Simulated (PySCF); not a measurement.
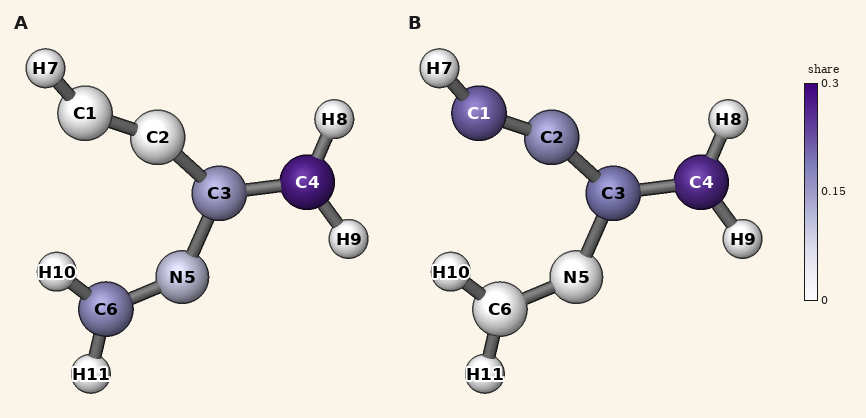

Each panel colours the atoms by their Löwdin share in one orbital (up to four of the largest shares; other atoms are shown as zero). Geometry: a distorted geometry made from a computed GFN2-xTB structure, not a minimum. Level of theory: ωB97X-D/def2-SVPD (PySCF 2.14.0).

**The panels show the HOMO, LUMO, in some order. Which is which?**

A: LUMO, 0.01 eV; C4 0.27, C6 0.17, C3 0.15, N5 0.10
B: HOMO, −8.88 eV; C4 0.26, C1 0.21, C3 0.19, C2 0.16

Cost: the TDDFT wB97X-D/def2-SVPD run behind this (11 atoms in its input) took 14 s of wall time on one thread of Arm Neoverse V1, with a peak memory of 0.73 GiB. The host was shared with other jobs.
